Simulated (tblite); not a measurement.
## Run report: CH₈Si₂, dissociation calculation

- system: CH₈Si₂, SMILES [SiH3]C[SiH3]
- method: GFN1-xTB, U-SCC (tblite 0.8.0)

The geometry comes from this level: GFN2-xTB.

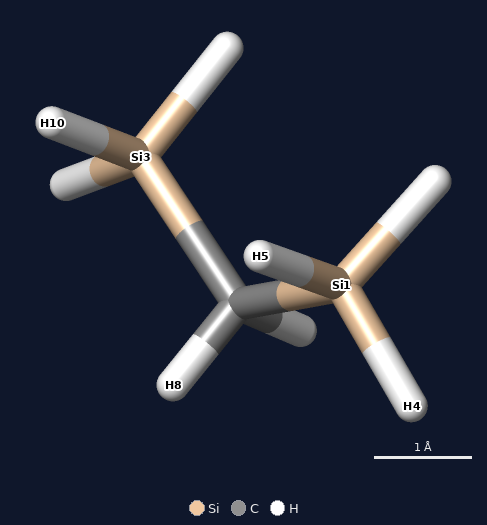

*The input geometry (stick view, seen at a tilt; atoms are numbered from 1 in the order of the input).*

Bond lengths as drawn: C–H 1.09 Å, C–Si 1.90 Å and H–Si 1.46 to 1.47 Å.

Input (job.py)
```python
# GFN1-xTB bond snapping energies
import json
import numpy as np
from tblite.interface import Calculator

symbols = ["Si", "C", "Si", "H", "H", "H", "H", "H", "H", "H", "H"]
numbers = np.array([14, 6, 14, 1, 1, 1, 1, 1, 1, 1, 1])
positions = np.array([  # bohr
    [-2.221260, 2.010990, -0.679923],
    [-0.526837, -1.151505, -0.670229],
    [2.574922, -1.239679, 1.129697],
    [-4.575424, 1.798244, -2.128228],
    [-0.616769, 3.935997, -1.853387],
    [-2.826728, 2.762458, 1.913480],
    [-1.790761, -2.576283, 0.118750],
    [-0.179411, -1.723203, -2.620011],
    [2.139302, -0.602690, 3.786841],
    [4.354987, 0.568637, 0.025927],
    [3.667977, -3.782986, 0.977083],
])

def run(atoms, charge, uhf):
    xtb = Calculator("GFN1-xTB", numbers[atoms], positions[atoms], charge=charge, uhf=uhf)
    xtb.set("verbosity", 0)
    xtb.add("spin-polarization", 1.0)
    return xtb.singlepoint()

result = run(list(range(len(numbers))), 0, 0)
a, b = [0, 1, 2, 3, 4, 5, 6, 8, 9, 10], [7]  # atoms on either side of the bond
channels = [[0, 1, 0, 1], [1, 0, -1, 0]]  # charge and unpaired electrons of a, then of b
print(f"whole molecule: E = {result.get('energy'):.8f} Eh")
print("fragment a:", " ".join(symbols[i] for i in a), "  fragment b:", " ".join(symbols[i] for i in b))
de = []
for qa, na, qb, nb in channels:
    ea, eb = run(a, qa, na).get("energy"), run(b, qb, nb).get("energy")
    de.append(float(ea + eb - result.get("energy")))
    print(f"a({qa:+d}, {na}) + b({qb:+d}, {nb}): E(a) = {ea:.6f}, E(b) = {eb:.6f} Eh, snapping energy {de[-1] * 2625.4996:.3f} kJ/mol")
out = {k: np.asarray(result.get(k)).tolist() for k in ("energy", "gradient", "charges", "dipole", "orbital-energies", "orbital-occupations")}
out.update(symbols=symbols, positions=(positions * 0.529177210903).tolist(), snap=de)
json.dump(out, open("results.json", "w"))
```

Command:
```bash
python job.py
```

Log
```
whole molecule: E = -10.14106013 Eh
fragment a: Si C Si H H H H H H H   fragment b: H
a(+0, 1) + b(+0, 1): E(a) = -9.532571, E(b) = -0.437242 Eh, snapping energy 449.609 kJ/mol
a(+1, 0) + b(-1, 0): E(a) = -9.010200, E(b) = -0.567809 Eh, snapping energy 1478.290 kJ/mol
```

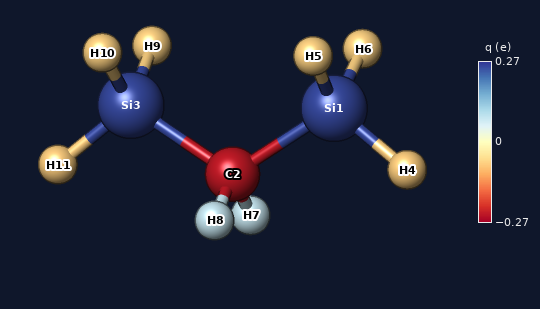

*Mulliken charges, as the colour of each atom (ball-and-stick view, seen at a tilt; atoms are numbered from 1 in the order of the input).*

By element: Si +0.25, C −0.24 and H −0.07 to +0.08 e.

Results in brief

```json
{"quantity": "outcome", "value": "converged"}
{"quantity": "total energy", "value": "−10.141060 hartree"}
{"quantity": "basis functions", "value": "38"}
{"quantity": "largest force", "value": "0.485 eV/Å"}
{"quantity": "HOMO", "value": "−11.95 eV"}
{"quantity": "LUMO", "value": "−5.73 eV"}
{"quantity": "dipole moment", "value": "1.10 D"}
{"quantity": "hardware", "value": "1 thread of AMD EPYC (Zen 3), 189 GiB of memory available, shared host"}
{"quantity": "wall time", "value": "0.64 s"}
{"quantity": "peak memory", "value": "0.069 GiB"}
```
